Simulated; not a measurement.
# ZnPtCl6: one run, from forces to fields

Aim: for ZnPtCl6, a known structure type filled with other elements, at an estimated volume, find its forces and stress, its levels, and how its atoms share the electrons. The atoms and the cell stay fixed.

All numbers below are computed with an electronic-structure code (DFT, PBE, no spin polarisation, plane waves, PAW).

**1. Geometry**

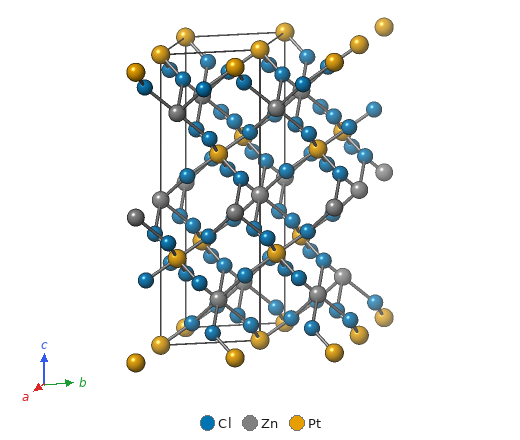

The cell, seen slightly off an axis (chlorine blue, zinc grey, platinum amber). 2×2×1 cells are drawn. The cell drawn here is the conventional one.

It takes space group R-3 (No. 148, trigonal). The conventional cell has a = 6.212 Å, b = 6.212 Å, c = 17.747 Å, α = 90.00°, β = 90.00°, γ = 120.00°. Cl (site symmetry 1) is surrounded by 1 Pt at 2.31 Å and 1 Zn at 2.68 Å. Zn (site symmetry -3) has 6 Cl at 2.68 Å as nearest neighbours. Around Pt (site symmetry -3) lie 6 Cl at 2.31 Å.

Its coordinates follow in the input file.

It is a restart: the density comes from an earlier run on this cell.

**2. The calculation**

File input.yaml:

```yaml
crystal:
  lattice:
    - [6.211505, 0.0, 0.0]
    - [-3.105752, 5.379323, 0.0]
    - [-3.105752, 1.793108, 5.915773]
  atoms:
    - { symbol: Cl, position: [0.248, 0.085, 0.787] }
    - { symbol: Cl, position: [0.915, 0.376, 0.787] }
    - { symbol: Cl, position: [0.624, 0.752, 0.787] }
    - { symbol: Cl, position: [0.752, 0.915, 0.213] }
    - { symbol: Cl, position: [0.085, 0.624, 0.213] }
    - { symbol: Cl, position: [0.376, 0.248, 0.213] }
    - { symbol: Zn, position: [0.5, 0.5, 0.5] }
    - { symbol: Pt, position: [0.0, 0.0, 0.0] }
  symmetry: { tolerance: 0.0003 }
kpoints:
  mp_grid: { grid: [5, 5, 5], shift: [0, 0, 0] }
  band_path:
    path:
      - [0.0, 0.0, 0.0]
      - [0.0, 0.0, -0.5]
      - [-0.27208443, -0.27208443, -0.5]
      - [-0.27208443, -0.45583114, -0.22791557]
      - [-0.5, 0.0, 0.0]
      - [0.0, 0.0, 0.0]
      - [-0.36395779, -0.36395779, 0.0]
      - [-0.27208443, -0.36395779, -0.36395779]
      - [0.0, -0.5, -0.5]
      - [0.0, 0.0, 0.0]
    npoints: 6
magnetization:
  spin_polarized: false
scf:
  occupations: { method: fermi_dirac }
  lower_state_search: "off"
  max_iter: 200
hamiltonian:
  pseudopotentials: { kind: paw }
  xc: pbe
basis:
  ecutwfc: 420
  fft_grid_basis: typed
output:
  forces: true
  stress: true
  eigenvalues: true
  bader: true
  populations: true
  elf: true
  write_potential: true
  volumetric_format: npy
  dos:
    e_range: [-12, 8]
    de: 0.05
    projected: { site_lists: { Cl: [Cl], Pt: [Pt], Zn: [Zn] } }
checkpoint:
  read: saved_state
```

What it wrote:

```text
Warning: crystal.lattice misses the space group found at crystal.symmetry.tolerance 3.0e-4 in a digit that the deck types, which is why this is a warning: making the lattice exact moves one of its numbers by a whole unit of that number's last typed decimal, or more. The operation that it misses by the most changes a squared length by the fraction 6.53e-7. The run uses the lattice that is a stretch of the typed one, with no rotation, onto the one that keeps every operation to a double's rounding (on a very oblique basis the stretch itself rounds by more); the deck's lattice vector that moved farthest moved by 1.13e-6 Å. To run the lattice as typed, set crystal.symmetry.tolerance under 6.53e-7, the least fraction by which an operation that the lattice misses changes a squared length (the same key also sets how far an atom may lie from its image, so lowering it can lose operations that the atoms keep only within it), or set crystal.symmetry.detect: false (a key that needs symmetry detection or time reversal refuses this as the deck is read). crystal.lattice made exact, in Å and degrees: [[6.211506082108044, -2.8867513685965744e-7, -1.749984373932627e-7], [-3.105752791054024, 5.379322207204683, -6.405386120978343e-8], [-3.105752791054012, 1.7931076652932552, 5.915773036981539]]. Pasted over the deck's crystal.lattice, beside positions in fractional coordinates, it runs the same cell (given as lengths and angles, that cell in the form's own orientation, a rigid turn of the misfit's size from the one run here, for which a checkpoint.post_process_only pass over this run's state can be refused: where this run relaxes nothing, give such a pass this deck's own crystal.lattice, as typed; behind a relaxation, as crystal.lattice, the state's own cell, identity.cell in its checkpoint.json), and a matrix so pasted ends this notice, except on a very skew basis of the lattice, where the rounding of the pasted numbers themselves can read as a misfit: the cell is then moved again, and that move is told again. The lattice as run is in this notice's lattice.as_run_ang field (Run.prep()["deck_notices"] in Python, the deck_notice line of an events file, deck_notices of dft run --dry-run=json, or deck_notices in record.json in the deck's checkpoint.write directory).
Warning: checkpoint.read: basis.xc_grid differs: saved 1, current 2 (points along each axis for each point of the dense box; where the key is left out runs that use forces, runs that use the stress, dielectric runs by a finite field, finite-displacement phonons, runs of phonons.displacement_patterns under a GGA or a meta-GGA, phonons by method: dfpt, dielectric runs by the response, runs on support functions, runs on PAW files under a meta-GGA or a hybrid on one, runs at kind: all_electron or under a hybrid on a GGA, runs under a text's formulas of a gradient, and runs on PAW files that evaluate rPW86 or Becke's exchange or LYP's correlation can take a finer level, which can go by the root key accuracy; a number is taken as typed: the saved number, typed, holds this deck to the state's level, where the deck is accepted there); the SCF iterates at this deck's level from the saved density; a trajectory continued from that state goes on on another energy surface; basis.xc_grid: 1, typed and accepted, keeps it on the saved one
Warning: RAYON_NUM_THREADS=1 ignored (pool sized by the plan → 1); use --threads N
Engine: dft, aarch64-unknown-linux-gnu
Pseudopotentials: kind: paw
Pseudopotential: Cl, paw, valence charge 7, recommended cutoff 420 eV (normal), Cl.paw
Pseudopotential: Zn, paw, valence charge 12, recommended cutoff 420 eV (normal), Zn.paw
Pseudopotential: Pt, paw, valence charge 18, recommended cutoff 420 eV (normal), Pt.paw
Functional definition: PBE
  parameter kappa = 0.804
  parameter beta = 0.06672455060314922
  exchange = pbe_x(kappa = kappa, mu = beta*pi^2/3)
  correlation = pbe_c(beta = beta)
Crystal: 8 atoms, lattice volume = 197.668 Å³
Basis set: ecut = 420 eV, 3889 PW (Γ), exchange–correlation on 90×90×96 points (8 copies of the dense FFT grid, shifted against one another)
Bands: 44, of which v1, the nominal top of the filled ones, is band 36 counted from 1 (35 counted from 0)
Symmetry: 6 space group operations
Space group: R-3 (ITA 148), of the structure as read, at distance tolerance 1.7e-3 Å
k-points: 23 of 125
Non-local potential: Cl, projectors of the file, l = 0: 2, l = 1: 2, l = 2: 2
Non-local potential: Zn, projectors of the file, l = 0: 2, l = 1: 2, l = 2: 3, l = 3: 1
Non-local potential: Pt, projectors of the file, l = 0: 3, l = 1: 2, l = 2: 2, l = 3: 1
PAW form: soft (Blöchl's): semilocal exchange-correlation on the pseudo side does not see the compensation charge
PAW one-centre angular grid: Cl, 110 points (default); XC on 64 Gauss nodes
PAW one-centre angular grid: Zn, 590 points (default); XC on 64 Gauss nodes
PAW one-centre angular grid: Pt, 590 points (default); XC on 64 Gauss nodes
Initial density: read from a saved state, or passed on in memory by an earlier SCF of this step, an earlier step, the calling program or the single point that the run made first
Initial wavefunctions: pseudopotential atomic-orbital guess
Functional: x = pbe(κ = 0.804, μ = 0.2195149727645171), c = pbe(β = 0.06672455060314922)
iter 1 solved again at ethr=1.34e-6 eV; its pass at ethr=3.10e-3 eV (dr2=9.65e-4 eV) is discarded
SCF iter   1: F=—  HF=-22323.120219 eV  |F-HF|=—  |Δ(HF+E_count)|=         —  Δρ=5.89e-4  dr2=5.03e-4  ethr=1.34e-6  ⟨swp⟩=3.0  Hψ=6782  notcnv=0
preconditioner: auto → Resta (q_TF=auto, 2.306 Å⁻¹)  ε∞=4.9  [insulator: Δε(μ)=1.288 eV  Ē_g=10.701 eV  σ=0.100 eV  W_gap=1.00  n_scr=46 (ndim 8)  ℏωp=21.1 eV  f_vac=0.093  D(μ)=0.02/eV (n_scr^D=0)  ε∞_Penn≈4.9]
SCF iter   2: F=—  HF=-22323.121300 eV  |F-HF|=—  |Δ(HF+E_count)|=   1.08e-3  Δρ=2.99e-4  dr2=1.34e-4  ethr=6.98e-7  ⟨swp⟩=3.0  Hψ=1739  notcnv=0
SCF iter   3: F=—  HF=-22323.121725 eV  |F-HF|=—  |Δ(HF+E_count)|=   4.26e-4  Δρ=1.25e-4  dr2=4.38e-5  ethr=1.86e-7  ⟨swp⟩=2.0  Hψ=1610  notcnv=0
SCF iter   4: F=—  HF=-22323.121794 eV  |F-HF|=—  |Δ(HF+E_count)|=   6.86e-5  Δρ=3.96e-5  dr2=3.74e-6  ethr=6.09e-8  ⟨swp⟩=2.0  Hψ=1605  notcnv=0
SCF iter   5: F=—  HF=-22323.121798 eV  |F-HF|=—  |Δ(HF+E_count)|=   4.10e-6  Δρ=2.21e-5  dr2=8.43e-7  ethr=5.19e-9  ⟨swp⟩=2.0  Hψ=1594  notcnv=0
SCF iter   6: F=—  HF=-22323.121798 eV  |F-HF|=—  |Δ(HF+E_count)|=   2.36e-8  Δρ=8.89e-6  dr2=1.19e-7  ethr=1.17e-9  ⟨swp⟩=2.2  Hψ=1639  notcnv=0
SCF iter   7: F=-22323.121798 eV  HF=-22323.121798 eV  |F-HF|=1.94e-8  |Δ(HF+E_count)|=   3.13e-7  Δρ=2.03e-6  dr2=9.31e-9  ethr=1.39e-10  ⟨swp⟩=9.2  Hψ=6324  notcnv=0
SCF 1 converged in 7 iterations: F = -22323.121798 eV  dr2 = 9.31e-9
NSCF: frozen V_eff on 55 k-points
SCF converged after 7 iterations
Free energy (F): -22323.121798 eV
Harris-Foulkes:  -22323.121798 eV  (|F-HF|=1.94e-8)
Internal energy: -22323.119924 eV  (E = F + TS)
E sigma→0 (E₀):  -22323.120861 eV
Entropy (-TS):   -0.001875 eV (-0.234 meV/atom)
Fermi energy:    3.733421 eV
--- Per-component energies (eV) ---
  E_band       = -625.112370
  E_kinetic    = 1726.118576
  E_local      = -7241.096205  (includes V_loc(G=0)·N_el)
  E_nonlocal   = 989.523149
  E_hartree    = 2826.622031
  E_xc         = -1034.729305
  E_vxc        = -1077.724517  (∫ρ·V_xc dr)
  E_paw        = -15242.183641  (= ΣΔE_a)
  E_vpaw       = -675.180399  (= ΣTr[D̂ρ^β])
  E_aug_tail   = 0.000355  (compensation charges beyond the density's cutoff)
  E_ewald      = -4347.374884
  E_smearing   = -0.001875  (= −TS)
  E_closure    = -0.000000  (closes the sum)
  Σ components = -22323.121798   (vs F -22323.121798, Δ=0.00e0)
--- Forces (eV/Å), atoms counted from 1 ---
  atom   1  Cl     0.58659143     0.14093583    -0.86809581
  atom   2  Cl    -0.41534978     0.43753515    -0.86809579
  atom   3  Cl    -0.17124172    -0.57847105    -0.86809577
  atom   4  Cl    -0.58659143    -0.14093583     0.86809581
  atom   5  Cl     0.41534978    -0.43753515     0.86809579
  atom   6  Cl     0.17124172     0.57847105     0.86809577
  atom   7  Zn     0.00000000     0.00000000     0.00000000
  atom   8  Pt     0.00000000     0.00000000     0.00000000
  max |Σ_I F_I| component: 1.11e-16 eV/Å
--- Stress (GPa, compression-positive) ---
        0.443525       0.000001      -0.000000
       -0.000001       0.443525      -0.000000
       -0.000000      -0.000000      -0.972724
  P = ⅓ Tr σ = -0.0286 GPa (-0.286 kbar)
--- Band table (eV; the first three rows and the last of 23) ---
  k-point 0: bands = ["-95.8665", "-50.0732", "-50.0732", "-49.9982", "-11.8088", "-10.8212", "-10.8212", "-10.7041", "-10.6810", "-10.6810", "-3.0803", "-3.0803", "-2.8521", "-2.8318", "-2.8318", "-2.7704", "-1.8514", "-1.8514", "-1.2185", "-1.2185", "-1.1782", "-0.5748", "-0.5748", "-0.1002", "0.9124", "1.0651", "2.0217", "2.0217", "2.0482", "2.1750", "2.1750", "2.3670", "2.4334", "2.4334", "2.7362", "2.7362", "5.2631", "5.2631", "5.3094", "9.7597", "9.7597", "10.0510", "10.6091", "11.3908"]
  k-point 1: bands = ["-95.8665", "-50.0732", "-50.0732", "-49.9981", "-11.7741", "-10.8219", "-10.8219", "-10.7575", "-10.6808", "-10.6808", "-3.0428", "-3.0428", "-2.8279", "-2.8279", "-2.8142", "-2.6311", "-1.9805", "-1.9805", "-1.2460", "-1.2460", "-1.1730", "-0.3868", "-0.3592", "-0.3592", "0.9011", "1.2910", "1.8044", "1.9170", "1.9170", "2.1827", "2.1827", "2.3986", "2.4190", "2.4190", "2.7388", "2.7388", "5.1375", "5.1375", "5.5451", "9.7157", "10.0770", "10.0770", "10.8982", "11.2730"]
  k-point 2: bands = ["-95.8665", "-50.0732", "-50.0732", "-49.9981", "-11.7097", "-10.8518", "-10.8230", "-10.8230", "-10.6804", "-10.6804", "-2.9672", "-2.9672", "-2.8217", "-2.8217", "-2.8042", "-2.2612", "-2.1825", "-2.1825", "-1.2387", "-1.2387", "-1.1426", "-0.8959", "-0.0783", "-0.0783", "0.9543", "1.3846", "1.6141", "1.8777", "1.8777", "2.0533", "2.0533", "2.4059", "2.4059", "2.4161", "2.7363", "2.7363", "4.9513", "4.9513", "5.9061", "9.2764", "10.7233", "10.7233", "11.2455", "11.3561"]
  k-point 22: bands = ["-95.8665", "-50.0732", "-50.0732", "-49.9981", "-11.5155", "-11.0006", "-10.8890", "-10.8132", "-10.7665", "-10.6243", "-3.0461", "-2.9489", "-2.8229", "-2.8200", "-2.8003", "-2.4192", "-2.2601", "-2.0530", "-1.3181", "-1.2184", "-0.9398", "-0.8249", "-0.1048", "0.2418", "1.0296", "1.4151", "1.5476", "1.6129", "1.7771", "1.9985", "2.1016", "2.2302", "2.4044", "2.6327", "2.8027", "2.9836", "4.6150", "5.0210", "6.2235", "8.9457", "10.1987", "10.8607", "11.3106", "11.7280"]
--- Löwdin populations: 8 sites ---
  site symbol       q [e]
     0     Cl      7.3145
     1     Cl      7.3145
     2     Cl      7.3145
     3     Cl      7.3145
     4     Cl      7.3145
     5     Cl      7.3145
     6     Zn     10.7350
     7     Pt     16.9564
  spilling = 0.005851 (of n_electrons = 72.000000)
--- Bader charges: 8 sites ---
  site symbol  charge [e]  shift [e]
     0     Cl     -0.3566     0.0024
     1     Cl     -0.3566     0.0024
     2     Cl     -0.3566     0.0024
     3     Cl     -0.3566     0.0024
     4     Cl     -0.3566     0.0024
     5     Cl     -0.3566     0.0024
     6     Zn      1.1205     0.0023
     7     Pt      1.0190     0.0120
  estimated error of the sums over rays = 3.5e-4 e
```

It took 97 s on 1 thread, shared host; peak memory 0.6 GiB.

**3. How far from equilibrium**

The largest forces, with each atom's nearest neighbour:

```csv
atom,force (eV/Å),nearest,distance (Å),direction
Cl1,1.057,Pt8,2.31,away from it
Cl4,1.057,Pt8,2.31,away from it
Cl2,1.057,Pt8,2.31,away from it
Cl3,1.057,Pt8,2.31,away from it
Cl5,1.057,Pt8,2.31,away from it
Cl6,1.057,Pt8,2.31,away from it
```

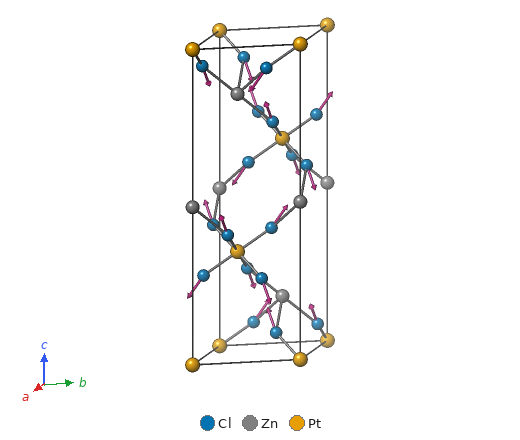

Forces as arrows; the longest is 1.06 eV/Å.

Principal stresses (compression positive): -0.97, 0.44, 0.44 GPa; their mean, the pressure, is -0.03 GPa.

**4. Band structure**

Levels near the valence-band top on the mesh at the path's corners (eV):

| point | band 34 | band 35 | band 36 | band 37 | band 38 | band 39 |
| --- | --- | --- | --- | --- | --- | --- |
| Γ | -0.62 | -0.32 | -0.32 | 2.21 | 2.21 | 2.26 |
| T | -0.63 | -0.32 | -0.32 | 1.87 | 1.87 | 2.92 |
| H2 | -0.38 | -0.24 | -0.05 | 1.35 | 1.98 | 3.74 |
| H0 | -0.38 | -0.24 | -0.05 | 1.35 | 1.98 | 3.74 |
| L | -0.67 | -0.35 | -0.01 | 1.78 | 1.99 | 2.68 |
| Γ | -0.62 | -0.32 | -0.32 | 2.21 | 2.21 | 2.26 |
| S0 | -0.44 | -0.22 | -0.04 | 1.36 | 2.05 | 3.64 |
| S2 | -0.44 | -0.22 | -0.04 | 1.36 | 2.05 | 3.64 |
| F | -0.58 | -0.33 | 0.04 | 1.25 | 2.15 | 3.98 |
| Γ | -0.62 | -0.32 | -0.32 | 2.21 | 2.21 | 2.26 |

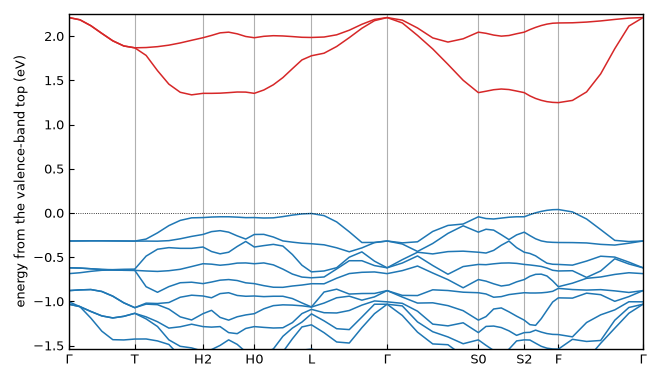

Bands along the path (those far from the Fermi level are not drawn); filled bands blue, empty bands red.

**5. States by energy**

Counts of states in windows (eV from the Fermi level; tetrahedra), total and projected:

```
from    to  total  Cl p  Pt d  Zn d
-5.0  -4.5   4.65  1.93  2.55  0.03
-4.5  -4.0   1.80  1.39  0.21  0.03
-4.0  -3.5   3.61  3.30  0.11  0.07
-3.5  -3.0   0.23  0.21  0.01  0.01
-3.0  -2.5   2.29  2.06  0.08  0.01
-2.5  -2.0   5.12  4.56  0.31  0.01
-2.0  -1.5   6.53  5.92  0.48  0.03
-1.5  -1.0   6.32  5.62  0.62  0.03
-1.0  -0.5   3.72  2.86  0.83  0.00
-0.5   0.0   0.00  0.00  0.00  0.00
 0.0   0.5   0.00  0.00  0.00  0.00
 0.5   1.0   1.40  0.70  0.39  0.00
 1.0   1.5   2.56  1.41  0.92  0.01
 1.5   2.0   0.15  0.05  0.02  0.00
 2.0   2.5   0.69  0.24  0.05  0.00
 2.5   3.0   0.95  0.38  0.10  0.00
```

On the mesh the valence top lies at -0.68 eV and the conduction bottom at 0.60 eV on this scale.

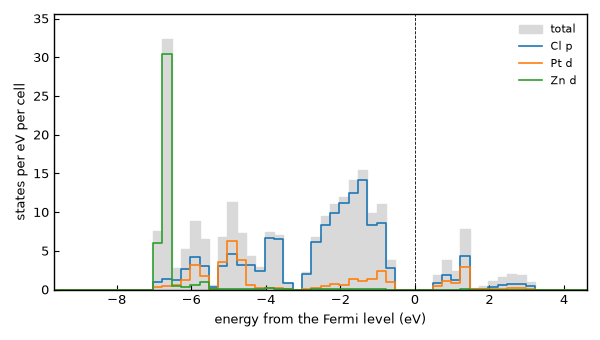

Total and projected density of states, in bins of 0.25 eV.

**6. Atomic charges**

By element, from the tables in the log (a charge is positive for electrons lost): Löwdin charges also hold the electrons that the projection spills.

```
element  atoms  Bader charge (e)  Bader volume (Å³)  Löwdin charge (e)
     Cl      6             -0.36               27.9              -0.31
     Zn      1             +1.12               14.5              +1.27
     Pt      1             +1.02               14.5              +1.04
```

The Löwdin projection spills 0.6 % of the electrons and depends on the orbitals chosen; where it disagrees with Bader's partition, neither is an observable.

**7. Real-space fields**

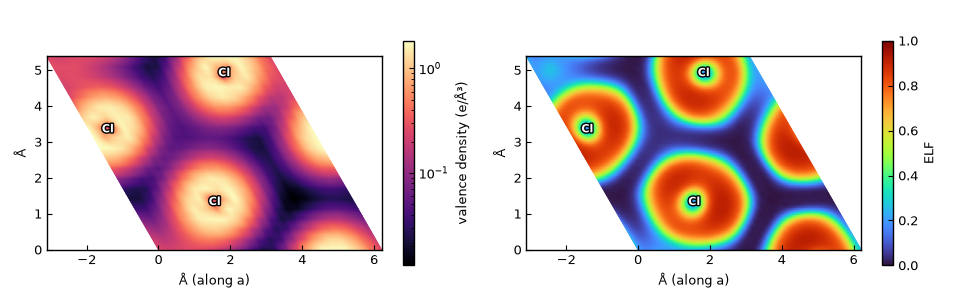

Valence density (left, log scale) and ELF (right) in the plane spanned by a and b at height 0.213 along c (axes of the input's cell); atoms within 0.2 Å are lettered. These are the smooth PAW fields, not the true ones near the nuclei.

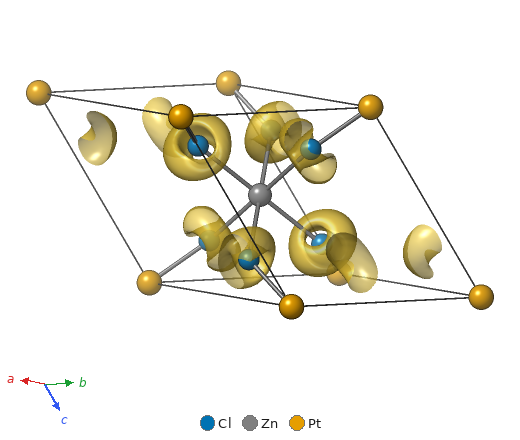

Surface of ELF = 0.84 in one cell.

Scans along the contacts give these minima of the density:

```csv
contact,length (Å),minimum at (fraction),density (e/Å³),ELF
Cl1–Pt8,2.313,0.50,0.703,0.39
Cl1–Zn7,2.683,0.55,0.212,0.16
```

**8. Results**

| quantity | value |
| --- | --- |
| largest force | 1.057 eV/Å on Cl |
| pressure | 0.0 GPa |
| formation energy (elements from separate runs) | -0.55 eV/atom |
| gap (mesh and path) | 1.21 eV, direct |
| Bader charges | Cl -0.36, Zn +1.12, Pt +1.02 e |

**Reading.** The levels show a gap of 1.21 eV, direct at the points sampled; within 0.7 eV of the edges the states project mainly on Cl p (80 %) and Pt d (19 %) below and Cl p (50 %), Pt d (30 %) and Zn s (13 %) above. The run has no spin-orbit coupling, which matters for the gap with elements this heavy. Set against separate runs on the elements (Cl2 molecule, Zn hcp, Pt fcc), it forms at -0.55 eV per atom, a bound cell by that test. The atoms are not at rest: the largest force, 1.06 eV/Å, acts on Cl. Zn loses most charge (+1.12 e on average) and Cl gains most (-0.36 e).
